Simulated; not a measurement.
**C2H5N: single-point calculation**

System: C2H5N.
Method: RHF-CCSD(T), frozen core/cc-pV(T+d)Z.

The geometry comes from this level: dihedral held, the rest relaxed at PBE0-D4/def2-TZVP.

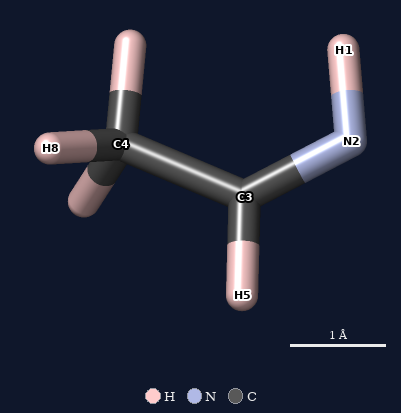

The structure (stick view, seen at a tilt; atoms are numbered from 1 in the order of the input). Bond lengths as drawn: C–C 1.49 Å, C–H 1.09 to 1.10 Å, C–N 1.26 Å and H–N 1.02 Å.

## Input
```yaml
crystal:
  periodic: [false, false, false]
  atoms:
    - { symbol: H, position_ang: [-1.03138498, -1.23590567, -0.16639197] }
    - { symbol: "N", position_ang: [-1.22585953, -0.23369761, -0.10437183] }
    - { symbol: C, position_ang: [-0.1521815, 0.41934361, 0.02089292] }
    - { symbol: C, position_ang: [1.24252992, -0.11034327, 0.07944799] }
    - { symbol: H, position_ang: [-0.24609787, 1.50814467, 0.09656222] }
    - { symbol: H, position_ang: [1.8447013, 0.31744664, -0.72795984] }
    - { symbol: H, position_ang: [1.26302554, -1.19892835, -0.00148332] }
    - { symbol: H, position_ang: [1.72120713, 0.18530999, 1.01805383] }
basis:
  gaussian: { orbitals: "cc-pV(T+d)Z.json" }
correlation:
  method: ccsd_t
```

Machine: 4 threads of Intel Xeon @ 2.50GHz (Skylake/Cascade Lake), 189 GiB of memory available, shared host.

Launch command:
```bash
dft run input.yaml --threads 4 --pin off --max-ram 10240MiB --backend cpu --events-out ev --progress --plain --runs-dir out
```

## Log
```
Engine: dft, x86_64-unknown-linux-gnu
Functional definition: HF
  exchange = exact_x
  correlation = 0
907 factors; integrals over basis functions are off by at most 1.2e-3 eV
mean field evaluation 1: about -3619.8391 eV, gradient 3.2e1 eV
mean field evaluation 2: about -3619.8407 eV, gradient 3.2e1 eV
mean field evaluation 4: about -3622.4600 eV, gradient 3.9e0 eV
mean field evaluation 8: about -3622.5169 eV, gradient 1.5e-1 eV
mean field evaluation 16: about -3622.5094 eV, gradient 1.5e0 eV
mean field -3622.51699866 eV, -133.1250442707 hartree, gradient 4.2e-6 eV, S^2 0.000000; 0 other end points of the search recorded, 0 dependent functions left out
3 core orbitals not correlated: weight in the atoms' cores, before any rotation towards them, 1.000 or more for the frozen orbitals, at most 0.000 for the correlated occupied ones
reference -3622.51699866 eV, -133.1250442707 hartree; 9, 9 occupied and 148, 148 virtual orbitals, 907 factors
second order -14.80846922 eV of doubles, -0.00000000 eV of singles
cycle   1  -15.08209501 eV  change   -2.7e-1 eV  update   8.0e-2
cycle   2  -15.46740028 eV  change   -3.9e-1 eV  update   2.5e-2
cycle   3  -15.54756808 eV  change   -8.0e-2 eV  update   1.2e-2
cycle   4  -15.54253169 eV  change    5.0e-3 eV  update   2.9e-3
cycle   5  -15.54368582 eV  change   -1.2e-3 eV  update   1.2e-3
cycle   6  -15.54387314 eV  change   -1.9e-4 eV  update   3.2e-4
cycle   7  -15.54376910 eV  change    1.0e-4 eV  update   1.2e-4
cycle   8  -15.54377654 eV  change   -7.4e-6 eV  update   4.3e-5
cycle   9  -15.54377780 eV  change   -1.3e-6 eV  update   1.4e-5
perturbative correction -0.65610742 eV, -0.0241115031 hartree
Total energy: -3638.71688389 eV, -133.7203790719 hartree
```

## Key numbers

| quantity | value |
| --- | --- |
| outcome | converged |
| total energy | −3638.7169 eV |
| mean-field energy | −3622.5170 eV |
| CCSD correlation | −15.5438 eV |
| (T) correction | −0.6561 eV |
| T1 diagnostic | 0.011 |
| SCF solution under orbital rotations | stable |
| wall time | 15 s (CPU time 54 s) |
| peak memory | 1.2 GiB |
